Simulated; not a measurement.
## Electronic structure of CH$_{5}$FOSi in real space

Input file:

```
crystal:
  periodic: [false, false, false]
  atoms:
    - { symbol: Si, position_ang: [0.0, 0.0, 0.0] }
    - { symbol: H, position_ang: [0.0, 0.0, 1.46] }
    - { symbol: O, position_ang: [1.5842, 0.0, -0.5594] }
    - { symbol: C, position_ang: [2.3503, -1.1632, -0.836] }
    - { symbol: H, position_ang: [1.7187, -1.9052, -1.3675] }
    - { symbol: H, position_ang: [3.2179, -0.8926, -1.4733] }
    - { symbol: H, position_ang: [2.7141, -1.6023, 0.1163] }
    - { symbol: F, position_ang: [-0.7489, 1.2974, -0.5295] }
    - { symbol: H, position_ang: [-0.6877, -1.1914, -0.4862] }
basis:
  gaussian: { orbitals: def2-SVP }
hamiltonian:
  xc: blyp
relax:
  f_tol: 0.02
  max_steps: 40
output:
  orbitals: {}
```

Run with:

```sh
dft run input.yaml --threads 1 --pin off --max-ram 2048MiB --backend cpu --events-out ev --progress --plain --runs-dir out
```

The fields are those of the run's last geometry, not of the input's.

Level of theory: RKS BLYP/def2-SVP.

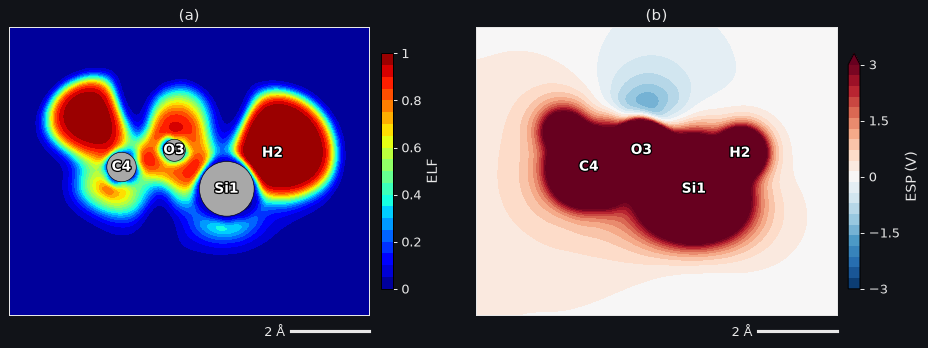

Figure 1. (a) electron localisation function; (b) electrostatic potential on the plane of atoms H2, Si1 and O3. Grey discs cover the atomic cores in the ELF map.

**What does the map show?**

The section cuts through Si, H, O and C sites. C–O (1.43 Å): the ELF peaks at about 0.85 between the atoms; a polar covalent bond. Si–O (1.66 Å): the ELF peaks at about 0.90 between the atoms, as expected for a polar covalent bond. Si–H (1.49 Å): the ELF climbs to about 1 towards the hydrogen, as it does in any bond to H. The ELF also peaks beside O3, away from the bonds: lone-pair regions. In this plane, outside the dense part of the molecule, the potential is most negative (−1.5 V) near O3.

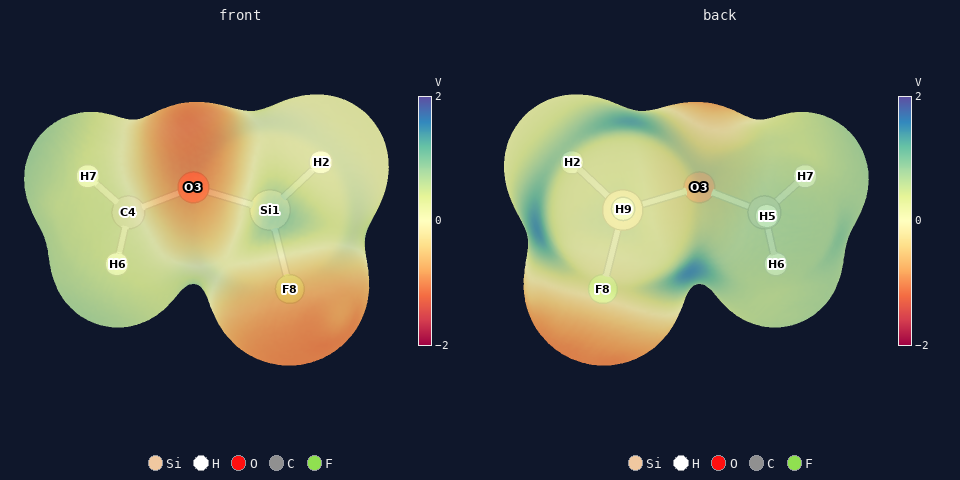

Figure 2. The molecular electrostatic potential painted on the density surface at 0.002 e/bohr³, seen from the front and from behind; red is negative and blue positive.

**Which sites attract a positive test charge, and which a negative one?**

A positive charge is drawn to the negative regions and a negative charge to the positive ones. The most negative region (about −1.1 V, or −25 kcal/mol for a unit charge) lies over O3, the most positive (about +1.5 V, or +35 kcal/mol for a unit charge) over Si1. O3 is a likely acceptor of a hydrogen bond.

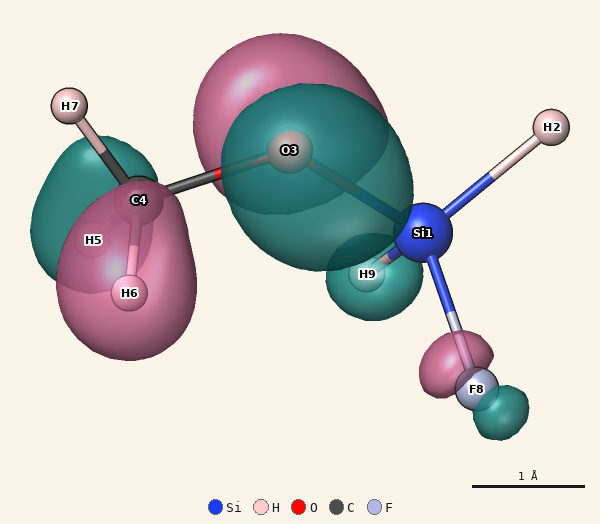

Figure 3. The HOMO at ±0.15 Å⁻³ᐟ² (teal and pink are the two phases), seen at a tilt.

**Describe this orbital and give its energy.**

By Hirshfeld shares it lies mainly on O3 (about 60 %), C4 (about 10 %) and H6 (about 5 %). Its energy is −6.82 eV.

Timing: the BLYP/def2-SVP relaxation behind this (9 atoms in its input) took 18 s on one thread of AMD EPYC 9R45 (Zen 5), with a peak memory of 0.16 GiB. The host was shared, and the program was a development build.
